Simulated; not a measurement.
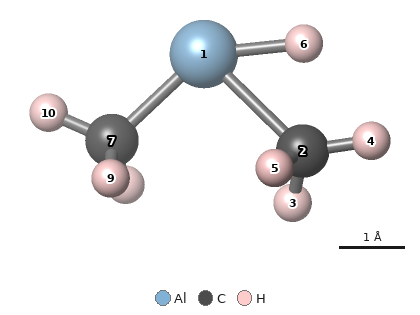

Figure 1. The starting structure (ball-and-stick view, seen at a tilt; atoms are numbered from 1 in the order of the input). Sticks mark near contacts. Bond lengths as drawn: Al–C 1.97 to 2.25 Å, Al–H 1.59 Å and C–H 1.09 to 1.10 Å.

## Molecular dynamics, with input and output: C₂H₇Al (part 1 of 4)

- system: C₂H₇Al
- method: RKS PBE0/6-31G*

It belongs to a series of runs on one base structure; here: dynamics from the highest image of the converged band. Figures and captions count atoms from 1; the log counts them from 0 in places.

### Input file
```yaml
crystal:
  periodic: [false, false, false]
  atoms:
    - { symbol: Al, position_ang: [0.643403, -0.13158, -0.810378] }
    - { symbol: C, position_ang: [0.896146, -0.053732, 1.427684] }
    - { symbol: H, position_ang: [0.128448, -0.758382, 1.772612] }
    - { symbol: H, position_ang: [1.813888, -0.21408, 1.99993] }
    - { symbol: H, position_ang: [0.565902, 0.983416, 1.583032] }
    - { symbol: H, position_ang: [1.941834, -0.324589, 0.083719] }
    - { symbol: C, position_ang: [-1.312599, 0.098966, -0.696597] }
    - { symbol: H, position_ang: [-1.749328, -0.796789, -0.236329] }
    - { symbol: H, position_ang: [-1.558819, 0.951043, -0.051821] }
    - { symbol: H, position_ang: [-1.784776, 0.245729, -1.671553] }
basis:
  gaussian: { orbitals: "6-31G*" }
hamiltonian:
  xc: pbe0
md:
  timestep: 0.5
  n_steps: 200
  ensemble: nve
  temperature: 300.0
  initial_velocities: maxwell_boltzmann
  seed: 2078
```

Run on 1 thread of Arm Neoverse V1, 24 GiB of memory available, shared host.

Launch command:
```bash
dft run input.yaml --threads 1 --pin off --max-ram 2048MiB --backend cpu --events-out ev --progress --plain --runs-dir out
```

### What the program printed
```
Engine: dft, aarch64-unknown-linux-gnu
Functional definition: PBE0
  parameter a = 0.25
  parameter kappa = 0.804
  parameter beta = 0.06672455060314922
  exchange = (1 - a)*pbe_x(kappa = kappa, mu = beta*pi^2/3) + a*exact_x
  correlation = pbe_c(beta = beta)
737 factors; integrals over basis functions are off by at most 4.5e-4 eV
mean field evaluation 1: about -8766.2247 eV, gradient 6.0e1 eV
mean field evaluation 2: about -8753.7377 eV, gradient 8.0e1 eV
mean field evaluation 4: about -8775.3317 eV, gradient 9.4e0 eV
mean field evaluation 8: about -8775.5961 eV, gradient 5.3e-2 eV
mean field -8775.59611932 eV, -322.4972090724 hartree, gradient 2.1e-5 eV, S^2 0.000000; 0 other end points of the search recorded, 0 dependent functions left out
the calculation of the forces begins
reference -8775.59614244 eV, -322.4972099221 hartree; 16, 16 occupied and 47, 47 virtual orbitals, 737 factors
md step     0: t =     0.00 fs  T =   300.0 K  F+E_penalty+E_count = -8775.59611932 eV  E_kin = 0.310224 eV  conserved = -8775.28589532 eV  (25 SCF iters)
these checks for a lower state are left out or cut short: starts, cluster_reference, orbital_swaps, neighbouring_geometries, increment
737 factors; integrals over basis functions are off by at most 4.5e-4 eV
mean field evaluation 16: about -8775.5948 eV, gradient 7.6e-1 eV
mean field -8775.58890742 eV, -322.4969440400 hartree, gradient 1.5e-5 eV, S^2 0.000000; 0 other end points of the search recorded, 0 dependent functions left out
the calculation of the forces begins
reference -8775.58893053 eV, -322.4969448893 hartree; 16, 16 occupied and 47, 47 virtual orbitals, 737 factors
md step     1: t =     0.50 fs  T =   293.1 K  F+E_penalty+E_count = -8775.58890742 eV  E_kin = 0.303100 eV  conserved = -8775.28580745 eV  (27 SCF iters)
[... from here on the SCF iterations and repeated set-up lines of each step are left out, up to the last step ...]
md step     2: t =     1.00 fs  T =   274.5 K  F+E_penalty+E_count = -8775.56942358 eV  E_kin = 0.283855 eV  conserved = -8775.28556904 eV  (27 SCF iters)
md step     3: t =     1.50 fs  T =   247.7 K  F+E_penalty+E_count = -8775.54140399 eV  E_kin = 0.256156 eV  conserved = -8775.28524777 eV  (27 SCF iters)
md step     4: t =     2.00 fs  T =   217.5 K  F+E_penalty+E_count = -8775.50988220 eV  E_kin = 0.224949 eV  conserved = -8775.28493358 eV  (27 SCF iters)
md step     5: t =     2.50 fs  T =   188.7 K  F+E_penalty+E_count = -8775.47978794 eV  E_kin = 0.195080 eV  conserved = -8775.28470788 eV  (27 SCF iters)
md step     6: t =     3.00 fs  T =   164.5 K  F+E_penalty+E_count = -8775.45468336 eV  E_kin = 0.170070 eV  conserved = -8775.28461362 eV  (27 SCF iters)
md step     7: t =     3.50 fs  T =   146.5 K  F+E_penalty+E_count = -8775.43608486 eV  E_kin = 0.151441 eV  conserved = -8775.28464372 eV  (27 SCF iters)
md step     8: t =     4.00 fs  T =   134.2 K  F+E_penalty+E_count = -8775.42355600 eV  E_kin = 0.138804 eV  conserved = -8775.28475174 eV  (27 SCF iters)
md step     9: t =     4.50 fs  T =   126.2 K  F+E_penalty+E_count = -8775.41541857 eV  E_kin = 0.130543 eV  conserved = -8775.28487580 eV  (27 SCF iters)
md step    10: t =     5.00 fs  T =   120.7 K  F+E_penalty+E_count = -8775.40972455 eV  E_kin = 0.124764 eV  conserved = -8775.28496027 eV  (27 SCF iters)
md step    11: t =     5.50 fs  T =   116.2 K  F+E_penalty+E_count = -8775.40514678 eV  E_kin = 0.120179 eV  conserved = -8775.28496805 eV  (27 SCF iters)
md step    12: t =     6.00 fs  T =   112.8 K  F+E_penalty+E_count = -8775.40157843 eV  E_kin = 0.116692 eV  conserved = -8775.28488614 eV  (27 SCF iters)
md step    13: t =     6.50 fs  T =   111.8 K  F+E_penalty+E_count = -8775.40033447 eV  E_kin = 0.115604 eV  conserved = -8775.28473056 eV  (27 SCF iters)
md step    14: t =     7.00 fs  T =   115.4 K  F+E_penalty+E_count = -8775.40388356 eV  E_kin = 0.119336 eV  conserved = -8775.28454775 eV  (28 SCF iters)
md step    15: t =     7.50 fs  T =   126.4 K  F+E_penalty+E_count = -8775.41509581 eV  E_kin = 0.130688 eV  conserved = -8775.28440741 eV  (27 SCF iters)
md step    16: t =     8.00 fs  T =   146.8 K  F+E_penalty+E_count = -8775.43614851 eV  E_kin = 0.151770 eV  conserved = -8775.28437824 eV  (27 SCF iters)
md step    17: t =     8.50 fs  T =   176.9 K  F+E_penalty+E_count = -8775.46747105 eV  E_kin = 0.182977 eV  conserved = -8775.28449434 eV  (25 SCF iters)
md step    18: t =     9.00 fs  T =   215.2 K  F+E_penalty+E_count = -8775.50723646 eV  E_kin = 0.222505 eV  conserved = -8775.28473138 eV  (25 SCF iters)
md step    19: t =     9.50 fs  T =   257.9 K  F+E_penalty+E_count = -8775.55174802 eV  E_kin = 0.266737 eV  conserved = -8775.28501100 eV  (25 SCF iters)
md step    20: t =    10.00 fs  T =   301.2 K  F+E_penalty+E_count = -8775.59665479 eV  E_kin = 0.311424 eV  conserved = -8775.28523095 eV  (25 SCF iters)
md step    21: t =    10.50 fs  T =   341.6 K  F+E_penalty+E_count = -8775.63853428 eV  E_kin = 0.353230 eV  conserved = -8775.28530444 eV  (24 SCF iters)
md step    22: t =    11.00 fs  T =   378.2 K  F+E_penalty+E_count = -8775.67624639 eV  E_kin = 0.391058 eV  conserved = -8775.28518813 eV  (24 SCF iters)
md step    23: t =    11.50 fs  T =   412.7 K  F+E_penalty+E_count = -8775.71162453 eV  E_kin = 0.426734 eV  conserved = -8775.28489049 eV  (24 SCF iters)
md step    24: t =    12.00 fs  T =   449.6 K  F+E_penalty+E_count = -8775.74936424 eV  E_kin = 0.464900 eV  conserved = -8775.28446447 eV  (24 SCF iters)
md step    25: t =    12.50 fs  T =   495.4 K  F+E_penalty+E_count = -8775.79622768 eV  E_kin = 0.512238 eV  conserved = -8775.28398948 eV  (24 SCF iters)
md step    26: t =    13.00 fs  T =   557.3 K  F+E_penalty+E_count = -8775.85983454 eV  E_kin = 0.576275 eV  conserved = -8775.28355921 eV  (24 SCF iters)
md step    27: t =    13.50 fs  T =   642.1 K  F+E_penalty+E_count = -8775.94726324 eV  E_kin = 0.663978 eV  conserved = -8775.28328540 eV  (24 SCF iters)
md step    28: t =    14.00 fs  T =   754.4 K  F+E_penalty+E_count = -8776.06342402 eV  E_kin = 0.780087 eV  conserved = -8775.28333746 eV  (24 SCF iters)
md step    29: t =    14.50 fs  T =   894.2 K  F+E_penalty+E_count = -8776.20867738 eV  E_kin = 0.924662 eV  conserved = -8775.28401552 eV  (24 SCF iters)
md step    30: t =    15.00 fs  T =  1053.0 K  F+E_penalty+E_count = -8776.37473810 eV  E_kin = 1.088930 eV  conserved = -8775.28580821 eV  (24 SCF iters)
md step    31: t =    15.50 fs  T =  1207.8 K  F+E_penalty+E_count = -8776.53825697 eV  E_kin = 1.248970 eV  conserved = -8775.28928732 eV  (24 SCF iters)
md step    32: t =    16.00 fs  T =  1314.8 K  F+E_penalty+E_count = -8776.65413740 eV  E_kin = 1.359615 eV  conserved = -8775.29452232 eV  (23 SCF iters)
md step    33: t =    16.50 fs  T =  1313.6 K  F+E_penalty+E_count = -8776.65796555 eV  E_kin = 1.358351 eV  conserved = -8775.29961445 eV  (23 SCF iters)
md step    34: t =    17.00 fs  T =  1159.9 K  F+E_penalty+E_count = -8776.49856165 eV  E_kin = 1.199431 eV  conserved = -8775.29913113 eV  (23 SCF iters)
md step    35: t =    17.50 fs  T =   897.9 K  F+E_penalty+E_count = -8776.21620391 eV  E_kin = 0.928536 eV  conserved = -8775.28766838 eV  (24 SCF iters)
md step    36: t =    18.00 fs  T =   704.6 K  F+E_penalty+E_count = -8776.00156768 eV  E_kin = 0.728595 eV  conserved = -8775.27297249 eV  (24 SCF iters)
md step    37: t =    18.50 fs  T =   767.5 K  F+E_penalty+E_count = -8776.06784346 eV  E_kin = 0.793665 eV  conserved = -8775.27417831 eV  (24 SCF iters)
md step    38: t =    19.00 fs  T =  1071.9 K  F+E_penalty+E_count = -8776.39802303 eV  E_kin = 1.108415 eV  conserved = -8775.28960831 eV  (24 SCF iters)
md step    39: t =    19.50 fs  T =  1417.8 K  F+E_penalty+E_count = -8776.76622450 eV  E_kin = 1.466156 eV  conserved = -8775.30006881 eV  (25 SCF iters)
md step    40: t =    20.00 fs  T =  1638.5 K  F+E_penalty+E_count = -8776.99435809 eV  E_kin = 1.694388 eV  conserved = -8775.29996979 eV  (23 SCF iters)
md step    41: t =    20.50 fs  T =  1699.2 K  F+E_penalty+E_count = -8777.05235244 eV  E_kin = 1.757116 eV  conserved = -8775.29523634 eV  (23 SCF iters)
md step    42: t =    21.00 fs  T =  1642.8 K  F+E_penalty+E_count = -8776.98953248 eV  E_kin = 1.698807 eV  conserved = -8775.29072517 eV  (24 SCF iters)
md step    43: t =    21.50 fs  T =  1523.3 K  F+E_penalty+E_count = -8776.86298885 eV  E_kin = 1.575190 eV  conserved = -8775.28779869 eV  (25 SCF iters)
md step    44: t =    22.00 fs  T =  1379.2 K  F+E_penalty+E_count = -8776.71240468 eV  E_kin = 1.426244 eV  conserved = -8775.28616072 eV  (25 SCF iters)
md step    45: t =    22.50 fs  T =  1233.7 K  F+E_penalty+E_count = -8776.56098249 eV  E_kin = 1.275746 eV  conserved = -8775.28523662 eV  (24 SCF iters)
md step    46: t =    23.00 fs  T =  1100.2 K  F+E_penalty+E_count = -8776.42237100 eV  E_kin = 1.137741 eV  conserved = -8775.28463022 eV  (24 SCF iters)
md step    47: t =    23.50 fs  T =   988.1 K  F+E_penalty+E_count = -8776.30588909 eV  E_kin = 1.021730 eV  conserved = -8775.28415938 eV  (24 SCF iters)
md step    48: t =    24.00 fs  T =   904.4 K  F+E_penalty+E_count = -8776.21895433 eV  E_kin = 0.935180 eV  conserved = -8775.28377455 eV  (24 SCF iters)
md step    49: t =    24.50 fs  T =   855.1 K  F+E_penalty+E_count = -8776.16769102 eV  E_kin = 0.884213 eV  conserved = -8775.28347776 eV  (24 SCF iters)
md step    50: t =    25.00 fs  T =   844.7 K  F+E_penalty+E_count = -8776.15681667 eV  E_kin = 0.873536 eV  conserved = -8775.28328022 eV  (24 SCF iters)
md step    51: t =    25.50 fs  T =   876.4 K  F+E_penalty+E_count = -8776.18942861 eV  E_kin = 0.906234 eV  conserved = -8775.28319420 eV  (24 SCF iters)
md step    52: t =    26.00 fs  T =   951.2 K  F+E_penalty+E_count = -8776.26681665 eV  E_kin = 0.983570 eV  conserved = -8775.28324645 eV  (24 SCF iters)
md step    53: t =    26.50 fs  T =  1068.2 K  F+E_penalty+E_count = -8776.38810833 eV  E_kin = 1.104609 eV  conserved = -8775.28349979 eV  (24 SCF iters)
md step    54: t =    27.00 fs  T =  1223.7 K  F+E_penalty+E_count = -8776.54943105 eV  E_kin = 1.265353 eV  conserved = -8775.28407758 eV  (24 SCF iters)
md step    55: t =    27.50 fs  T =  1409.0 K  F+E_penalty+E_count = -8776.74223739 eV  E_kin = 1.457044 eV  conserved = -8775.28519332 eV  (24 SCF iters)
md step    56: t =    28.00 fs  T =  1608.4 K  F+E_penalty+E_count = -8776.95041566 eV  E_kin = 1.663246 eV  conserved = -8775.28716962 eV  (24 SCF iters)
md step    57: t =    28.50 fs  T =  1794.6 K  F+E_penalty+E_count = -8777.14608852 eV  E_kin = 1.855726 eV  conserved = -8775.29036266 eV  (23 SCF iters)
md step    58: t =    29.00 fs  T =  1925.3 K  F+E_penalty+E_count = -8777.28564045 eV  E_kin = 1.990873 eV  conserved = -8775.29476774 eV  (23 SCF iters)
md step    59: t =    29.50 fs  T =  1947.3 K  F+E_penalty+E_count = -8777.31258222 eV  E_kin = 2.013702 eV  conserved = -8775.29887993 eV  (23 SCF iters)
md step    60: t =    30.00 fs  T =  1823.1 K  F+E_penalty+E_count = -8777.18355620 eV  E_kin = 1.885230 eV  conserved = -8775.29832575 eV  (24 SCF iters)
md step    61: t =    30.50 fs  T =  1588.6 K  F+E_penalty+E_count = -8776.93123869 eV  E_kin = 1.642719 eV  conserved = -8775.28852009 eV  (23 SCF iters)
md step    62: t =    31.00 fs  T =  1392.8 K  F+E_penalty+E_count = -8776.71551117 eV  E_kin = 1.440300 eV  conserved = -8775.27521097 eV  (23 SCF iters)
md step    63: t =    31.50 fs  T =  1404.7 K  F+E_penalty+E_count = -8776.72730458 eV  E_kin = 1.452615 eV  conserved = -8775.27468986 eV  (23 SCF iters)
md step    64: t =    32.00 fs  T =  1629.9 K  F+E_penalty+E_count = -8776.97336441 eV  E_kin = 1.685465 eV  conserved = -8775.28789968 eV  (23 SCF iters)
md step    65: t =    32.50 fs  T =  1901.0 K  F+E_penalty+E_count = -8777.26438356 eV  E_kin = 1.965760 eV  conserved = -8775.29862327 eV  (24 SCF iters)
md step    66: t =    33.00 fs  T =  2058.2 K  F+E_penalty+E_count = -8777.42815274 eV  E_kin = 2.128307 eV  conserved = -8775.29984601 eV  (24 SCF iters)
md step    67: t =    33.50 fs  T =  2056.6 K  F+E_penalty+E_count = -8777.42241659 eV  E_kin = 2.126651 eV  conserved = -8775.29576572 eV  (22 SCF iters)
md step    68: t =    34.00 fs  T =  1933.5 K  F+E_penalty+E_count = -8777.29043411 eV  E_kin = 1.999394 eV  conserved = -8775.29103984 eV  (23 SCF iters)
md step    69: t =    34.50 fs  T =  1747.4 K  F+E_penalty+E_count = -8777.09446408 eV  E_kin = 1.806978 eV  conserved = -8775.28748572 eV  (23 SCF iters)
md step    70: t =    35.00 fs  T =  1547.0 K  F+E_penalty+E_count = -8776.88495381 eV  E_kin = 1.599718 eV  conserved = -8775.28523545 eV  (23 SCF iters)
md step    71: t =    35.50 fs  T =  1364.9 K  F+E_penalty+E_count = -8776.69532737 eV  E_kin = 1.411394 eV  conserved = -8775.28393371 eV  (23 SCF iters)
md step    72: t =    36.00 fs  T =  1220.8 K  F+E_penalty+E_count = -8776.54561874 eV  E_kin = 1.262394 eV  conserved = -8775.28322481 eV  (23 SCF iters)
md step    73: t =    36.50 fs  T =  1125.8 K  F+E_penalty+E_count = -8776.44706932 eV  E_kin = 1.164199 eV  conserved = -8775.28287021 eV  (22 SCF iters)
md step    74: t =    37.00 fs  T =  1085.7 K  F+E_penalty+E_count = -8776.40543455 eV  E_kin = 1.122693 eV  conserved = -8775.28274117 eV  (23 SCF iters)
md step    75: t =    37.50 fs  T =  1102.5 K  F+E_penalty+E_count = -8776.42284361 eV  E_kin = 1.140056 eV  conserved = -8775.28278802 eV  (22 SCF iters)
md step    76: t =    38.00 fs  T =  1175.5 K  F+E_penalty+E_count = -8776.49854844 eV  E_kin = 1.215525 eV  conserved = -8775.28302313 eV  (24 SCF iters)
md step    77: t =    38.50 fs  T =  1300.9 K  F+E_penalty+E_count = -8776.62879325 eV  E_kin = 1.345267 eV  conserved = -8775.28352580 eV  (23 SCF iters)
md step    78: t =    39.00 fs  T =  1471.1 K  F+E_penalty+E_count = -8776.80570086 eV  E_kin = 1.521217 eV  conserved = -8775.28448407 eV  (23 SCF iters)
md step    79: t =    39.50 fs  T =  1671.4 K  F+E_penalty+E_count = -8777.01462263 eV  E_kin = 1.728366 eV  conserved = -8775.28625624 eV  (23 SCF iters)
md step    80: t =    40.00 fs  T =  1876.0 K  F+E_penalty+E_count = -8777.22925486 eV  E_kin = 1.939885 eV  conserved = -8775.28937035 eV  (23 SCF iters)
md step    81: t =    40.50 fs  T =  2041.3 K  F+E_penalty+E_count = -8777.40507794 eV  E_kin = 2.110868 eV  conserved = -8775.29420983 eV  (24 SCF iters)
md step    82: t =    41.00 fs  T =  2105.1 K  F+E_penalty+E_count = -8777.47675440 eV  E_kin = 2.176851 eV  conserved = -8775.29990364 eV  (23 SCF iters)
md step    83: t =    41.50 fs  T =  2005.9 K  F+E_penalty+E_count = -8777.37657264 eV  E_kin = 2.074264 eV  conserved = -8775.30230859 eV  (22 SCF iters)
md step    84: t =    42.00 fs  T =  1745.0 K  F+E_penalty+E_count = -8777.09899878 eV  E_kin = 1.804490 eV  conserved = -8775.29450883 eV  (24 SCF iters)
md step    85: t =    42.50 fs  T =  1461.6 K  F+E_penalty+E_count = -8776.78912120 eV  E_kin = 1.511421 eV  conserved = -8775.27770067 eV  (24 SCF iters)
md step    86: t =    43.00 fs  T =  1381.6 K  F+E_penalty+E_count = -8776.69953066 eV  E_kin = 1.428666 eV  conserved = -8775.27086445 eV  (23 SCF iters)
md step    87: t =    43.50 fs  T =  1588.5 K  F+E_penalty+E_count = -8776.92655391 eV  E_kin = 1.642618 eV  conserved = -8775.28393628 eV  (23 SCF iters)
md step    88: t =    44.00 fs  T =  1919.0 K  F+E_penalty+E_count = -8777.28330325 eV  E_kin = 1.984406 eV  conserved = -8775.29889762 eV  (24 SCF iters)
md step    89: t =    44.50 fs  T =  2157.2 K  F+E_penalty+E_count = -8777.53318684 eV  E_kin = 2.230678 eV  conserved = -8775.30250854 eV  (23 SCF iters)
md step    90: t =    45.00 fs  T =  2215.5 K  F+E_penalty+E_count = -8777.58939306 eV  E_kin = 2.291034 eV  conserved = -8775.29835871 eV  (23 SCF iters)
md step    91: t =    45.50 fs  T =  2122.7 K  F+E_penalty+E_count = -8777.48784344 eV  E_kin = 2.195055 eV  conserved = -8775.29278863 eV  (23 SCF iters)
md step    92: t =    46.00 fs  T =  1944.2 K  F+E_penalty+E_count = -8777.29902658 eV  E_kin = 2.010497 eV  conserved = -8775.28852923 eV  (23 SCF iters)
md step    93: t =    46.50 fs  T =  1737.2 K  F+E_penalty+E_count = -8777.08224099 eV  E_kin = 1.796377 eV  conserved = -8775.28586416 eV  (23 SCF iters)
md step    94: t =    47.00 fs  T =  1539.8 K  F+E_penalty+E_count = -8776.87659528 eV  E_kin = 1.592255 eV  conserved = -8775.28434034 eV  (23 SCF iters)
md step    95: t =    47.50 fs  T =  1375.0 K  F+E_penalty+E_count = -8776.70533185 eV  E_kin = 1.421834 eV  conserved = -8775.28349791 eV  (23 SCF iters)
md step    96: t =    48.00 fs  T =  1255.9 K  F+E_penalty+E_count = -8776.58170195 eV  E_kin = 1.298664 eV  conserved = -8775.28303745 eV  (23 SCF iters)
md step    97: t =    48.50 fs  T =  1189.7 K  F+E_penalty+E_count = -8776.51308777 eV  E_kin = 1.230282 eV  conserved = -8775.28280592 eV  (23 SCF iters)
md step    98: t =    49.00 fs  T =  1180.2 K  F+E_penalty+E_count = -8776.50319531 eV  E_kin = 1.220446 eV  conserved = -8775.28274906 eV  (24 SCF iters)
md step    99: t =    49.50 fs  T =  1228.1 K  F+E_penalty+E_count = -8776.55285754 eV  E_kin = 1.269976 eV  conserved = -8775.28288118 eV  (23 SCF iters)
md step   100: t =    50.00 fs  T =  1331.2 K  F+E_penalty+E_count = -8776.65984269 eV  E_kin = 1.376558 eV  conserved = -8775.28328439 eV  (24 SCF iters)
md step   101: t =    50.50 fs  T =  1483.0 K  F+E_penalty+E_count = -8776.81767951 eV  E_kin = 1.533543 eV  conserved = -8775.28413653 eV  (23 SCF iters)
md step   102: t =    51.00 fs  T =  1670.5 K  F+E_penalty+E_count = -8777.01314135 eV  E_kin = 1.727392 eV  conserved = -8775.28574953 eV  (25 SCF iters)
md step   103: t =    51.50 fs  T =  1869.7 K  F+E_penalty+E_count = -8777.22198287 eV  E_kin = 1.933427 eV  conserved = -8775.28855624 eV  (23 SCF iters)
md step   104: t =    52.00 fs  T =  2041.1 K  F+E_penalty+E_count = -8777.40354616 eV  E_kin = 2.110687 eV  conserved = -8775.29285887 eV  (23 SCF iters)
md step   105: t =    52.50 fs  T =  2128.1 K  F+E_penalty+E_count = -8777.49865416 eV  E_kin = 2.200662 eV  conserved = -8775.29799206 eV  (23 SCF iters)
md step   106: t =    53.00 fs  T =  2072.3 K  F+E_penalty+E_count = -8777.44368765 eV  E_kin = 2.142933 eV  conserved = -8775.30075454 eV  (23 SCF iters)
md step   107: t =    53.50 fs  T =  1862.0 K  F+E_penalty+E_count = -8777.22082013 eV  E_kin = 1.925422 eV  conserved = -8775.29539825 eV  (23 SCF iters)
```

Time and hardware: the PBE0/6-31G* dynamics run behind this (10 atoms in its input) took 7.5 min of wall time on one thread of Arm Neoverse V1. The machine was shared, so the time is rough. The program was a development build.
